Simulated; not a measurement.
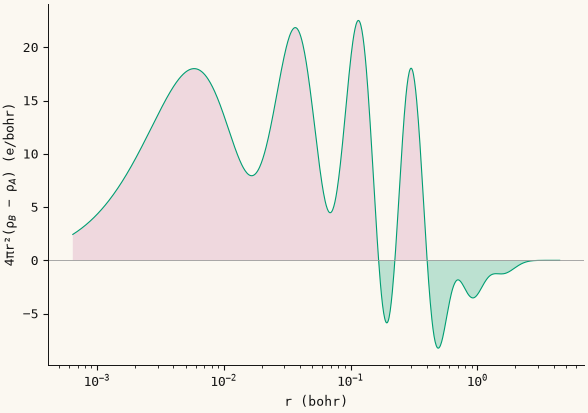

Two nuclei with the same 63 electrons, [Xe] 4f7 6s2 (4f5/2: 6, 4f7/2: 1), were computed: Po²¹⁺; Pt¹⁵⁺. Theory: Dirac Kohn-Sham, PBE, spin-unpolarised, spherical densities, finite nucleus (computed with the in-house radial solver).

The plot shows the radial density of run B less that of run A; on the logarithmic r axis, areas aren't charges.

### Assign A and B and describe the change of the density.

A is Pt¹⁵⁺; B is Po²¹⁺. B holds 4.2 electrons more than A where the difference is positive (most at r = 0.11 bohr) and 4.2 electrons fewer where it is negative (most at r = 0.49 bohr), with no net change. The larger nuclear charge draws every shell in.

Two timed runs behind this took 0.13 s of wall time each, on one thread of Arm Neoverse V2. The hosts were shared with other jobs, which can slow a run.
